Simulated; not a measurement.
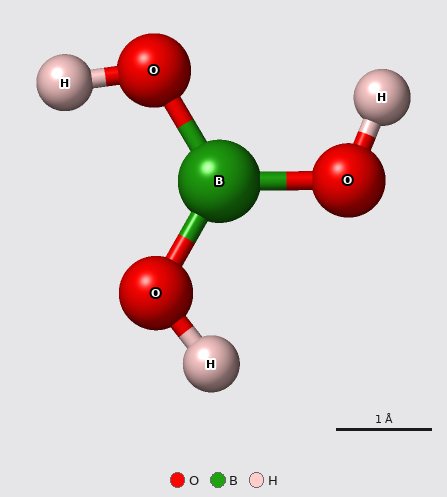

The structure as given in the input (ball-and-stick view, seen on its broad side). Bond lengths as drawn: B–O 1.36 Å and H–O 0.95 Å.

BH3O3: frequency calculation

The run: frequency calculation of BH3O3, SMILES OB(O)O. Method and program: HF/6-31G*, RHF.

The geometry was optimised with HF/6-31G*.

**Input**
```yaml
crystal:
  periodic: [false, false, false]
  atoms:
    - symbol: O
      position_ang: [-1.321347, -0.254524, 0.183947]
    - symbol: B
      position_ang: [-0.000002, -0.000003, -0.000002]
    - symbol: O
      position_ang: [0.423583, 1.273319, -0.209285]
    - symbol: O
      position_ang: [0.897760, -1.018803, 0.025343]
    - symbol: H
      position_ang: [-1.498614, -1.174315, 0.320336]
    - symbol: H
      position_ang: [-0.287684, 1.897924, -0.206335]
    - symbol: H
      position_ang: [1.786294, -0.723617, -0.113996]
basis:
  gaussian: {orbitals: "6-31G*"}
hamiltonian: {xc: hf}
phonons: {temperatures: {t_min: 298.15, t_max: 298.15, t_step: 1}}
```

Launch command:
```bash
dft run in.yaml --threads 1 --pin off --max-ram 2610MiB --events-out events.jsonl --progress --plain --runs-dir runs
```

**Output**
```
Functional definition: HF
  name "HF"
  exchange = exact_x
  correlation = 0
677 factors; integrals over basis functions are off by at most 3.7e-4 eV
mean field evaluation 1: about -6831.3502 eV, gradient 4.5e1 eV
mean field evaluation 2: about -6831.3502 eV, gradient 4.5e1 eV
mean field evaluation 4: about -6834.9824 eV, gradient 2.6e0 eV
mean field evaluation 8: about -6835.0027 eV, gradient 2.2e-5 eV
mean field -6835.00267146 eV, -251.1817152451 hartree, gradient 3.9e-5 eV, S^2 0.000000; 0 other end points of the search recorded, 0 dependent functions left out
the calculation of the forces begins
reference -6835.00267146 eV, -251.1817152451 hartree; 16, 16 occupied and 50, 50 virtual orbitals, 677 factors
these checks for a lower state are left out or cut short: stability, starts, cluster_reference, orbital_swaps, neighbouring_geometries, increment
677 factors; integrals over basis functions are off by at most 3.7e-4 eV
mean field evaluation 16: about -6835.0025 eV, gradient 1.7e-6 eV
mean field -6835.00251990 eV, -251.1817096751 hartree, gradient 1.7e-6 eV, S^2 0.000000; 0 other end points of the search recorded, 0 dependent functions left out
[... from here on the field's lines of each further geometry are left out, up to the last ...]
the calculation of the forces begins
reference -6835.00266452 eV, -251.1817149900 hartree; 16, 16 occupied and 50, 50 virtual orbitals, 677 factors
these checks for a lower state are left out or cut short: stability, starts, cluster_reference, orbital_swaps, neighbouring_geometries, increment
677 factors; integrals over basis functions are off by at most 3.7e-4 eV
mean field evaluation 288: about -6835.0017 eV, gradient 9.9e-2 eV
mean field -6835.00266442 eV, -251.1817149861 hartree, gradient 1.3e-6 eV, S^2 0.000000; 0 other end points of the search recorded, 0 dependent functions left out
the calculation of the forces begins
reference -6835.00266442 eV, -251.1817149861 hartree; 16, 16 occupied and 50, 50 virtual orbitals, 677 factors
Total energy: -6835.00267146 eV, -251.1817152451 hartree
Atom 0 at    -1.321347    -0.254524     0.183947 Å, force     0.000090     0.000107    -0.000045 eV/Å
Atom 1 at    -0.000002    -0.000003    -0.000002 Å, force     0.000033     0.000006     0.000061 eV/Å
Atom 2 at     0.423583     1.273319    -0.209285 Å, force     0.000031    -0.000169    -0.000005 eV/Å
Atom 3 at     0.897760    -1.018803     0.025343 Å, force    -0.000102     0.000066    -0.000020 eV/Å
Atom 4 at    -1.498614    -1.174315     0.320336 Å, force    -0.000017    -0.000092     0.000014 eV/Å
Atom 5 at    -0.287684     1.897924    -0.206335 Å, force    -0.000073     0.000072    -0.000000 eV/Å
Atom 6 at     1.786294    -0.723617    -0.113996 Å, force     0.000038     0.000010    -0.000005 eV/Å
Dipole moment:    -0.000001    -0.000001    -0.000003 e Å
Vibrations: 458.01 458.03 476.02 567.11 567.12 741.24 927.09 1110.09 1110.14 1116.36 1571.73 1571.74 4134.40 4134.43 4137.42 cm⁻¹, zero-point energy 1.430836 eV
```

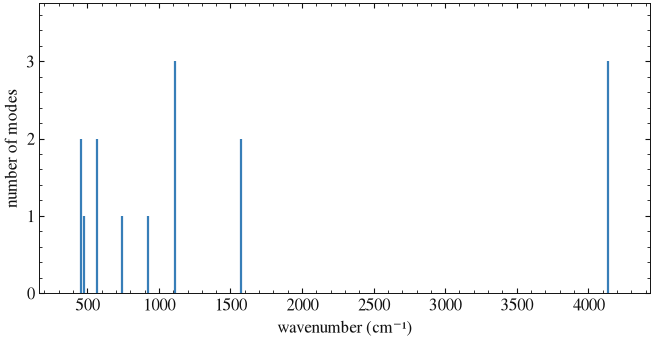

Harmonic vibrational wavenumbers from the force constants; neighbouring modes closer than 17 cm⁻¹ are counted in one stick. 15 modes from 458 to 4137 cm⁻¹, none imaginary.

**Summary**

```json
{"quantity": "outcome", "value": "converged"}
{"quantity": "total energy", "value": "−251.181715 hartree"}
{"quantity": "basis functions", "value": "66"}
{"quantity": "largest force", "value": "0.000 eV/Å"}
{"quantity": "zero-point energy", "value": "0.052582 hartree"}
{"quantity": "dipole moment", "value": "0.00 D"}
{"quantity": "wavenumbers, lowest and highest", "value": "458 and 4137 cm⁻¹"}
{"quantity": "hardware", "value": "1 thread of Arm Neoverse V1, 112 GiB of memory available, shared host"}
{"quantity": "wall time", "value": "28 s"}
{"quantity": "peak memory", "value": "0.099 GiB"}
```
